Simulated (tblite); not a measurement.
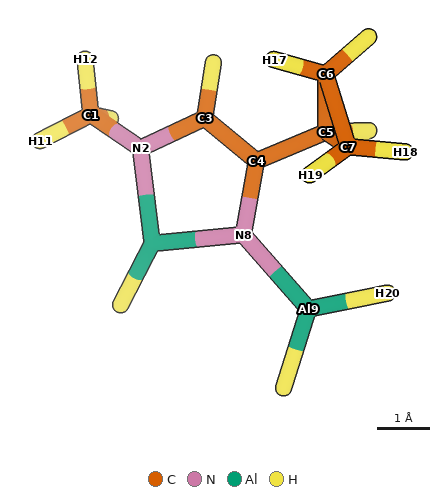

**Figure 1.** The input geometry (stick view, seen at a tilt; atoms are numbered from 1 in the order of the input). Sticks mark near contacts.

# Run report: C₆H₁₂Al₂N₂, geometry relaxation (part 1 of 3)

The run: geometry relaxation of C₆H₁₂Al₂N₂, SMILES C[N]1C=C(C2CC2)[N]([AlH2])[AlH]1. Method and program: GFN2-xTB geometry optimisation, gas phase (tblite 0.8.0).

It belongs to a series of runs on one base structure; here: H on C replaced by cPr.

Log:
```
step      E/eV     max force
  0    -733.14744    1.410
  1    -733.36301    0.951
  2    -733.59338    0.937
  3    -733.65975    0.672
  4    -733.74364    0.398
  5    -733.76664    0.368
  6    -733.79322    0.310
  7    -733.80480    0.282
  8    -733.82228    0.294
  9    -733.83810    0.291
 10    -733.85678    0.331
 11    -733.87533    0.303
 12    -733.89384    0.319
 13    -733.90667    0.278
 14    -733.91451    0.174
 15    -733.92100    0.166
 16    -733.92867    0.186
 17    -733.93681    0.214
 18    -733.94308    0.182
 19    -733.94674    0.169
 20    -733.94954    0.142
 21    -733.95288    0.173
 22    -733.95707    0.244
 23    -733.96194    0.242
 24    -733.96669    0.164
 25    -733.97061    0.117
 26    -733.97358    0.114
 27    -733.97607    0.125
 28    -733.97878    0.140
 29    -733.98184    0.162
 30    -733.98471    0.122
 31    -733.98699    0.123
 32    -733.98889    0.110
 33    -733.99081    0.110
 34    -733.99297    0.128
 35    -733.99543    0.115
 36    -733.99822    0.123
 37    -734.00163    0.190
 38    -734.00565    0.193
 39    -734.01048    0.169
 40    -734.01364    0.132
 41    -734.01690    0.145
 42    -734.02004    0.164
 43    -734.02333    0.127
 44    -734.02562    0.118
 45    -734.02723    0.083
 46    -734.02867    0.109
 47    -734.03017    0.119
 48    -734.03145    0.076
 49    -734.03246    0.071
 50    -734.03332    0.073
 51    -734.03477    0.120
 52    -734.03673    0.143
 53    -734.03890    0.111
 54    -734.04083    0.105
 55    -734.04291    0.102
 56    -734.04608    0.141
 57    -734.05164    0.194
 58    -734.05923    0.303
 59    -734.06089    0.380
 60    -734.07105    0.285
 61    -734.07625    0.145
 62    -734.08359    0.139
 63    -734.09012    0.310
 64    -734.09575    0.223
 65    -734.10568    0.169
 66    -734.11326    0.202
 67    -734.12549    0.267
 68    -734.13724    0.275
 69    -734.14276    0.393
 70    -734.15979    0.274
 71    -734.16853    0.274
 72    -734.18793    0.201
 73    -734.19532    0.211
 74    -734.20477    0.199
 75    -734.21272    0.254
 76    -734.22047    0.243
 77    -734.22858    0.176
 78    -734.23550    0.177
 79    -734.23979    0.192
 80    -734.24592    0.189
 81    -734.25119    0.152
 82    -734.25912    0.129
 83    -734.26176    0.116
 84    -734.26436    0.116
 85    -734.26660    0.106
 86    -734.26939    0.096
 87    -734.27154    0.069
 88    -734.27290    0.074
 89    -734.27386    0.068
 90    -734.27489    0.065
 91    -734.27602    0.065
 92    -734.27702    0.057
 93    -734.27783    0.066
 94    -734.27867    0.070
 95    -734.27975    0.071
 96    -734.28110    0.066
 97    -734.28240    0.068
 98    -734.28330    0.062
 99    -734.28387    0.047
100    -734.28436    0.048
101    -734.28490    0.042
102    -734.28548    0.054
103    -734.28609    0.064
104    -734.28670    0.060
105    -734.28726    0.045
106    -734.28770    0.041
107    -734.28799    0.030
108    -734.28817    0.029
109    -734.28832    0.028
110    -734.28848    0.025
111    -734.28865    0.024
112    -734.28883    0.029
113    -734.28900    0.036
114    -734.28916    0.026
115    -734.28928    0.022
116    -734.28936    0.021
117    -734.28941    0.014
118    -734.28945    0.013
119    -734.28948    0.014
120    -734.28953    0.018
121    -734.28960    0.018
122    -734.28967    0.020
123    -734.28974    0.017
124    -734.28981    0.019
125    -734.28988    0.021
126    -734.28996    0.021
127    -734.29005    0.023
128    -734.29016    0.024
129    -734.29026    0.026
130    -734.29035    0.024
131    -734.29043    0.018
132    -734.29049    0.015
133    -734.29054    0.016
134    -734.29057    0.015
135    -734.29060    0.014
136    -734.29063    0.013
137    -734.29067    0.015
138    -734.29070    0.014
139    -734.29075    0.013
140    -734.29079    0.013
141    -734.29083    0.011
142    -734.29086    0.011
143    -734.29088    0.009
```

Trajectory as extended XYZ (Å, eV, eV/Å), 22 of the 144 frames kept, from step=0 to step=143:
```
22
Properties=species:S:1:pos:R:3:forces:R:3 step=0 energy=-733.14744
C     3.5255   -0.2027    0.3798   -0.7400  -0.5800  -0.0050
N     2.0962    0.0512    0.5957   -0.2910   0.9630   0.3720
C     1.0574   -0.6394   -0.0875   -0.3170   0.8940  -0.0150
C    -0.1735   -0.0479   -0.1747    1.1870  -0.2360  -0.4420
C    -1.2914   -0.7197   -0.9206   -0.2510  -0.0340   0.4670
C    -1.6264   -2.1445   -0.5065   -0.0200   0.5550   0.3440
C    -2.5346   -1.0000   -0.1029   -0.0680  -0.2670  -0.0130
N    -0.3254    1.2687    0.3952   -0.8460   0.8900  -0.0880
Al   -1.7558    2.5167    0.1402    0.5870  -1.1220   0.1110
Al    1.3198    1.6508    1.1628    0.0740  -0.4180  -1.0890
H     4.1090    0.2369    1.2071   -0.3050  -0.1420  -0.3770
H     3.7049   -1.2960    0.3449    0.0930   0.4380  -0.0390
H     3.8232    0.2627   -0.5699    0.2040  -0.2200   0.1800
H     1.2461   -1.5909   -0.5686    0.1410   0.0670   0.1980
H    -1.4723   -0.4570   -1.9925    0.4150  -0.0630   0.9950
H    -2.0364   -2.7811   -1.3011    0.5820  -0.0410   0.6930
H    -1.0320   -2.5570    0.3453   -0.5720   0.0390  -1.2840
H    -3.4880   -0.9680   -0.6702    0.5830   0.2450   1.0060
H    -2.4768   -0.7403    0.9861   -0.5310  -0.0270  -1.3060
H    -3.0595    2.0912   -0.6697    0.4220   0.3060   0.2780
H    -1.6436    4.0002    0.7455   -0.0120  -0.5290  -0.2230
H     2.0231    3.0854    1.2607   -0.3370  -0.7180   0.2370
22
Properties=species:S:1:pos:R:3:forces:R:3 step=7 energy=-733.80480
C     3.4823   -0.2195    0.3744    0.0120   0.0780   0.0090
N     2.0892    0.1208    0.5960    0.1540   0.0740  -0.1530
C     1.0779   -0.5683   -0.1052   -0.0500   0.0150   0.0270
C    -0.1435   -0.0185   -0.2030   -0.0290  -0.0570   0.0600
C    -1.2809   -0.7046   -0.8722   -0.0350   0.0150  -0.0260
C    -1.6222   -2.1179   -0.5016   -0.1700  -0.0290   0.0870
C    -2.5371   -0.9919   -0.0972    0.0110  -0.1540   0.0190
N    -0.3603    1.2980    0.3609    0.0260  -0.1340  -0.1140
Al   -1.7415    2.4300    0.1536   -0.1380  -0.1080  -0.0810
Al    1.2925    1.6795    1.0051    0.0570   0.0850  -0.0280
H     4.0685    0.2218    1.1840    0.0090  -0.0650  -0.0420
H     3.6685   -1.2967    0.3480   -0.1710  -0.0260   0.0640
H     3.8404    0.2158   -0.5669    0.0470  -0.1270   0.0010
H     1.2880   -1.5425   -0.5145    0.1140  -0.0970  -0.0390
H    -1.4117   -0.4287   -1.9159    0.0000   0.0470   0.0190
H    -1.9633   -2.8080   -1.2677    0.0760   0.1930   0.0750
H    -1.0358   -2.6000    0.2705   -0.0530   0.1100  -0.0590
H    -3.4993   -0.9117   -0.5915    0.1780   0.0450   0.0440
H    -2.5588   -0.7076    0.9488    0.0120  -0.0150  -0.0800
H    -3.0056    2.1228   -0.6346   -0.1880  -0.0730  -0.0950
H    -1.6282    3.8656    0.7075    0.1040   0.0260   0.1150
H     1.9705    2.9808    1.3208    0.0350   0.1980   0.1980
22
Properties=species:S:1:pos:R:3:forces:R:3 step=14 energy=-733.91451
C     3.4756   -0.2298    0.3570    0.1000  -0.0250  -0.0020
N     2.1101    0.2253    0.4867    0.1500   0.0840   0.0070
C     1.1054   -0.5615   -0.1096    0.0390   0.1280  -0.0060
C    -0.1275   -0.0440   -0.1869   -0.0280   0.1170  -0.0070
C    -1.2738   -0.7029   -0.8440   -0.0460   0.0010  -0.0830
C    -1.6329   -2.1076   -0.4908   -0.0540  -0.0200   0.0450
C    -2.5376   -0.9800   -0.0778    0.0140  -0.0270   0.0090
N    -0.3489    1.2912    0.2973   -0.0220   0.1560   0.0200
Al   -1.8031    2.3459    0.1155    0.0330   0.0350  -0.0370
Al    1.2979    1.7834    0.9065    0.0550  -0.0900   0.0220
H     4.0771    0.1844    1.1659    0.0130   0.0220   0.0270
H     3.5368   -1.3197    0.3990   -0.0230  -0.0400   0.0380
H     3.9112    0.1060   -0.5900    0.0630  -0.0830  -0.0440
H     1.3691   -1.5383   -0.4891   -0.0590   0.0030   0.0290
H    -1.4000   -0.3926   -1.8747   -0.0530   0.0060  -0.1520
H    -1.9419   -2.7757   -1.2803   -0.1120  -0.0040   0.0300
H    -1.0347   -2.5833    0.2710   -0.0590  -0.0180   0.0440
H    -3.4867   -0.8617   -0.5822    0.0530  -0.0340  -0.0340
H    -2.5758   -0.6946    0.9660    0.0760  -0.0730   0.0190
H    -3.1065    2.0881   -0.6736    0.0570   0.0020   0.0810
H    -1.5625    3.7563    0.7497   -0.1020  -0.1380  -0.0290
H     1.9386    3.0304    1.4836   -0.0930  -0.0030   0.0270
22
Properties=species:S:1:pos:R:3:forces:R:3 step=20 energy=-733.94954
C     3.4991   -0.2454    0.3490   -0.0350  -0.0290   0.0130
N     2.1501    0.2721    0.4365   -0.0340   0.0340   0.0050
C     1.1203   -0.5193   -0.1212    0.0410  -0.0230  -0.0550
C    -0.1187   -0.0146   -0.2013    0.0230  -0.0090  -0.0560
C    -1.2683   -0.6950   -0.8509    0.0050  -0.0260   0.0020
C    -1.6401   -2.1012   -0.4899    0.0800   0.0040  -0.0100
C    -2.5286   -0.9732   -0.0754   -0.0020   0.0950   0.0170
N    -0.3340    1.3226    0.2744   -0.0010   0.0540  -0.0660
Al   -1.8172    2.3248    0.0877    0.0340   0.0050   0.0740
Al    1.3162    1.8054    0.8936   -0.0270  -0.0370   0.0090
H     4.0972    0.1734    1.1586    0.0380  -0.0080  -0.0260
H     3.4942   -1.3350    0.4358    0.0560  -0.0110   0.0430
H     3.9692    0.0261   -0.6035    0.0160  -0.0580   0.0120
H     1.3664   -1.5125   -0.4635    0.0050  -0.0500  -0.0430
H    -1.4166   -0.3946   -1.8867    0.0370  -0.0090   0.0120
H    -1.9821   -2.7680   -1.2649    0.0020  -0.0370  -0.0500
H    -1.0619   -2.5815    0.2819    0.0510  -0.0550   0.0170
H    -3.4716   -0.8595   -0.5863   -0.0750   0.0450   0.0360
H    -2.5506   -0.7154    0.9733   -0.0250   0.0660   0.0570
H    -3.1309    2.0713   -0.6626   -0.0330  -0.0440  -0.0290
H    -1.5871    3.6935    0.7642   -0.1030   0.0950   0.0250
H     1.8846    3.0455    1.5504   -0.0520  -0.0010   0.0160
22
Properties=species:S:1:pos:R:3:forces:R:3 step=27 energy=-733.97607
C     3.5172   -0.2727    0.3516   -0.0040  -0.0130   0.0020
N     2.1807    0.2892    0.3962   -0.0480  -0.0720   0.0000
C     1.1429   -0.5008   -0.1625   -0.0670  -0.0040   0.0370
C    -0.0958    0.0105   -0.2456   -0.0530  -0.0560  -0.0020
C    -1.2579   -0.6914   -0.8579    0.0000   0.0000   0.0000
C    -1.6404   -2.0936   -0.4813    0.0710   0.0430  -0.0340
C    -2.5137   -0.9504   -0.0630    0.0210   0.0410   0.0050
N    -0.3160    1.3620    0.2061    0.0050  -0.0870  -0.0090
Al   -1.8384    2.3296    0.1030    0.0540  -0.0470  -0.0410
Al    1.3174    1.7998    0.8958    0.0430  -0.0270  -0.0560
H     4.1297    0.1681    1.1376   -0.0090   0.0490   0.0190
H     3.4930   -1.3560    0.5015   -0.0330   0.0060   0.0350
H     4.0092   -0.0734   -0.6073   -0.0410  -0.0180  -0.0320
H     1.3692   -1.5130   -0.4767    0.0170   0.1230  -0.0110
H    -1.4107   -0.4077   -1.8986   -0.0280  -0.0200   0.0410
H    -1.9972   -2.7575   -1.2566    0.0060   0.0400   0.0130
H    -1.0614   -2.5963    0.2790    0.0100   0.0610   0.0070
H    -3.4708   -0.8292   -0.5501    0.0260   0.0120  -0.0230
H    -2.5333   -0.6846    0.9862    0.0830   0.0410   0.0060
H    -3.1422    2.0291   -0.6566    0.0070  -0.0230   0.0100
H    -1.6939    3.7093    0.7917   -0.0580  -0.0050   0.0270
H     1.8021    3.0484    1.6067   -0.0030  -0.0450   0.0070
22
Properties=species:S:1:pos:R:3:forces:R:3 step=34 energy=-733.99297
C     3.5140   -0.2951    0.3566    0.0350  -0.0070   0.0050
N     2.1885    0.2910    0.3797   -0.0010  -0.1090  -0.0320
C     1.1476   -0.4959   -0.1767   -0.0100  -0.0140  -0.0470
C    -0.0882    0.0164   -0.2703    0.0350   0.0340  -0.0480
C    -1.2516   -0.6811   -0.8728    0.0350   0.0240  -0.0040
C    -1.6285   -2.0743   -0.4737   -0.0380   0.0310  -0.0090
C    -2.4904   -0.9196   -0.0505    0.0240  -0.0360  -0.0150
N    -0.3011    1.3709    0.1696   -0.0260  -0.0020   0.0210
Al   -1.8399    2.3128    0.0953   -0.1280   0.0030   0.0100
Al    1.3302    1.8015    0.8585   -0.0220   0.0410   0.0580
H     4.1332    0.1863    1.1125    0.0300   0.0290   0.0040
H     3.4719   -1.3666    0.5745   -0.0210   0.0180   0.0390
H     4.0042   -0.1664   -0.6165   -0.0620  -0.0040  -0.0010
H     1.3878   -1.4954   -0.5094   -0.0220  -0.0070  -0.0010
H    -1.4244   -0.4100   -1.9121    0.0130   0.0140   0.0030
H    -2.0016   -2.7332   -1.2459    0.0030  -0.0150   0.0810
H    -1.0407   -2.5708    0.2852   -0.0110   0.0520  -0.0550
H    -3.4528   -0.7948   -0.5276    0.0220  -0.0080   0.0600
H    -2.4730   -0.6350    0.9954    0.0040   0.0070  -0.0520
H    -3.1439    1.9797   -0.6523    0.0400  -0.0180  -0.0290
H    -1.7965    3.6851    0.8223    0.0340  -0.0660  -0.0050
H     1.7449    3.0139    1.6574    0.0650   0.0320   0.0160
22
Properties=species:S:1:pos:R:3:forces:R:3 step=41 energy=-734.01690
C     3.4997   -0.3187    0.3792   -0.0420  -0.0070  -0.0320
N     2.1770    0.2721    0.3830    0.0290   0.0170  -0.0100
C     1.1492   -0.4892   -0.2289    0.0200   0.0350   0.0590
C    -0.0746    0.0465   -0.3333    0.0260  -0.0230   0.0510
C    -1.2430   -0.6508   -0.9217   -0.0230   0.0110   0.0020
C    -1.6039   -2.0324   -0.4747   -0.1050  -0.0110   0.0870
C    -2.4463   -0.8661   -0.0447   -0.0370  -0.0800   0.0260
N    -0.2988    1.3795    0.1631    0.0720   0.0150  -0.0310
Al   -1.8837    2.2514    0.1015   -0.0300  -0.0340  -0.0280
Al    1.3353    1.7936    0.8649   -0.0640   0.0490   0.1200
H     4.1495    0.2357    1.0592   -0.0490  -0.0210  -0.0680
H     3.4532   -1.3619    0.7081    0.0480   0.0090   0.0270
H     3.9357   -0.2906   -0.6264    0.0560  -0.0370   0.0350
H     1.3757   -1.4903   -0.5701    0.0180   0.0690  -0.0180
H    -1.4382   -0.3870   -1.9557   -0.0280  -0.0130  -0.0670
H    -2.0233   -2.7315   -1.1848    0.0430   0.0630  -0.0200
H    -0.9898   -2.4972    0.2813    0.0510   0.0030  -0.0350
H    -3.4345   -0.7592   -0.4678    0.0040   0.0050   0.0010
H    -2.3740   -0.5584    0.9928   -0.0230   0.0290  -0.0160
H    -3.1437    1.8935   -0.7043    0.0080   0.0290  -0.0270
H    -1.8921    3.5988    0.8656   -0.0010  -0.0410   0.0220
H     1.7602    2.9816    1.7131    0.0290  -0.0660  -0.0790
22
Properties=species:S:1:pos:R:3:forces:R:3 step=48 energy=-734.03145
C     3.4881   -0.3411    0.3886   -0.0150   0.0290   0.0090
N     2.1789    0.2775    0.3666    0.0180   0.0540   0.0150
C     1.1521   -0.4715   -0.2541    0.0320   0.0130  -0.0240
C    -0.0675    0.0688   -0.3704    0.0100   0.0090   0.0180
C    -1.2451   -0.6279   -0.9458   -0.0280   0.0370   0.0160
C    -1.5944   -1.9990   -0.4601    0.0050  -0.0110  -0.0050
C    -2.4265   -0.8292   -0.0309   -0.0020   0.0030   0.0130
N    -0.2899    1.3985    0.1381    0.0070  -0.0080   0.0230
Al   -1.9213    2.1886    0.0895    0.0450   0.0090  -0.0010
Al    1.3246    1.7827    0.8970    0.0180  -0.0590  -0.0440
H     4.1560    0.2684    0.9961    0.0240  -0.0030  -0.0060
H     3.4424   -1.3466    0.8191   -0.0040  -0.0040   0.0420
H     3.9107   -0.4229   -0.6190   -0.0110   0.0200  -0.0140
H     1.3905   -1.4584   -0.6194   -0.0120  -0.0450  -0.0230
H    -1.4585   -0.3842   -1.9824   -0.0070   0.0010  -0.0040
H    -2.0285   -2.7047   -1.1517   -0.0060  -0.0100  -0.0280
H    -0.9363   -2.4465    0.2678   -0.0180  -0.0250   0.0360
H    -3.4289   -0.7303   -0.4221    0.0100  -0.0280  -0.0190
H    -2.3198   -0.4867    0.9932   -0.0340  -0.0080   0.0320
H    -3.1501    1.8421   -0.7630   -0.0140   0.0410  -0.0600
H    -1.9710    3.4943    0.9151   -0.0390  -0.0160   0.0400
H     1.7842    2.9476    1.7469    0.0210   0.0000  -0.0160
22
Properties=species:S:1:pos:R:3:forces:R:3 step=54 energy=-734.04083
C     3.4911   -0.3403    0.3958    0.0160  -0.0320  -0.0240
N     2.1873    0.2852    0.3507    0.0080  -0.0300   0.0010
C     1.1633   -0.4623   -0.2786   -0.0350  -0.0040   0.0410
C    -0.0603    0.0764   -0.3743   -0.0340  -0.0060   0.0120
C    -1.2498   -0.6123   -0.9352    0.0250  -0.0800  -0.0110
C    -1.5908   -1.9867   -0.4508   -0.0130  -0.0310  -0.0030
C    -2.4289   -0.8228   -0.0167   -0.0140   0.0290  -0.0340
N    -0.2863    1.3987    0.1521   -0.0300   0.0290  -0.0360
Al   -1.9286    2.1714    0.0655   -0.0200  -0.0200   0.0700
Al    1.3300    1.7734    0.9038    0.0360   0.0370  -0.0420
H     4.1762    0.2892    0.9657   -0.0510  -0.0150  -0.0300
H     3.4370   -1.3239    0.8794    0.0380   0.0480  -0.0280
H     3.8969   -0.4703   -0.6151    0.0130  -0.0190   0.0480
H     1.3986   -1.4508   -0.6475   -0.0140   0.0300  -0.0120
H    -1.4748   -0.3828   -1.9740    0.0280   0.0410   0.0340
H    -2.0225   -2.6832   -1.1536   -0.0240  -0.0370   0.0130
H    -0.9367   -2.4455    0.2740    0.0030   0.0200   0.0180
H    -3.4279   -0.7443   -0.4190   -0.0360   0.0300  -0.0200
H    -2.3458   -0.4733    1.0079    0.0370  -0.0600  -0.0010
H    -3.1431    1.8759   -0.8391    0.0880   0.0250  -0.0510
H    -2.0247    3.4171    0.9748   -0.0350  -0.0060   0.0270
H     1.8295    2.9307    1.7332    0.0140   0.0490   0.0260
22
Properties=species:S:1:pos:R:3:forces:R:3 step=61 energy=-734.07625
C     3.4912   -0.3619    0.4080    0.0450  -0.0130  -0.0220
N     2.2046    0.2895    0.3127   -0.0150  -0.0290  -0.0730
C     1.1690   -0.4333   -0.3189   -0.0250  -0.0540   0.0000
C    -0.0537    0.1110   -0.3918   -0.0440  -0.0700   0.0290
C    -1.2476   -0.5896   -0.9328   -0.0410   0.0420   0.0200
C    -1.5894   -1.9583   -0.4299    0.0280   0.0450  -0.0530
C    -2.4220   -0.7852   -0.0013   -0.0180  -0.0500   0.0130
N    -0.2775    1.4337    0.1485    0.0130  -0.0390  -0.0070
Al   -1.9739    2.1004    0.0661    0.1270  -0.0310   0.0390
Al    1.3663    1.7873    0.8584   -0.0510   0.1210   0.0620
H     4.1934    0.3467    0.8477    0.0620  -0.0640  -0.0330
H     3.4465   -1.2496    1.0532   -0.0100   0.0450  -0.0570
H     3.8621   -0.6720   -0.5790   -0.0390   0.0740   0.1000
H     1.4019   -1.4002   -0.7400   -0.0360  -0.0560   0.0400
H    -1.4964   -0.3477   -1.9623    0.0410  -0.0410  -0.0320
H    -2.0372   -2.6650   -1.1145    0.0380  -0.0020   0.0290
H    -0.9252   -2.4033    0.2981   -0.0600   0.0330  -0.0550
H    -3.4282   -0.7204   -0.3947    0.0270   0.0650   0.0260
H    -2.3258   -0.4549    1.0280   -0.0060   0.0200   0.0210
H    -3.0239    1.9398   -1.0488    0.0450  -0.0010  -0.0760
H    -2.2530    3.1680    1.1444   -0.0580  -0.0450   0.0680
H     1.9086    2.8842    1.7480   -0.0220   0.0490  -0.0390
22
Properties=species:S:1:pos:R:3:forces:R:3 step=68 energy=-734.13724
C     3.4971   -0.3485    0.4053   -0.0510   0.0470  -0.0550
N     2.2141    0.3151    0.2527    0.0570   0.0080   0.0940
C     1.1538   -0.4203   -0.3183    0.1060  -0.0240  -0.0040
C    -0.0717    0.1198   -0.3420    0.0920   0.0150  -0.0640
C    -1.2693   -0.5595   -0.9008    0.0010   0.0630   0.0610
C    -1.6160   -1.9319   -0.4293   -0.0500  -0.0550   0.1280
C    -2.4604   -0.7718    0.0178    0.0450   0.0810  -0.0710
N    -0.2674    1.4524    0.1933    0.1090  -0.0500   0.0080
Al   -1.9759    2.0350    0.0643    0.0380  -0.1220   0.2030
Al    1.3995    1.8394    0.8019    0.1660  -0.2190   0.0190
H     4.2418    0.3947    0.7108   -0.1460  -0.1380  -0.0130
H     3.4536   -1.1367    1.1720    0.0040   0.1120  -0.1070
H     3.8309   -0.8049   -0.5356   -0.0720   0.0640   0.0410
H     1.3632   -1.3809   -0.7652    0.0270  -0.0860   0.0900
H    -1.4839   -0.3244   -1.9402   -0.0600   0.0410   0.0270
H    -2.0265   -2.6732   -1.0981   -0.0950   0.1480  -0.1460
H    -0.9648   -2.3679    0.3082    0.0930  -0.0290   0.1400
H    -3.4592   -0.6689   -0.3873    0.0220  -0.0450   0.0160
H    -2.3803   -0.4891    1.0653    0.0240   0.0580  -0.1090
H    -2.6709    2.1510   -1.2902   -0.1450   0.0720  -0.1610
H    -2.5526    2.6914    1.3430   -0.1000  -0.0800  -0.0630
H     2.0345    2.8986    1.6714   -0.0650   0.1370  -0.0320
```

Time and hardware: the GFN2-xTB geometry optimisation behind this (22 atoms in its input) took 2.8 s of wall time on one thread of Arm Neoverse N1, with a peak memory of 0.18 GiB. The host was shared, so the time is rough.
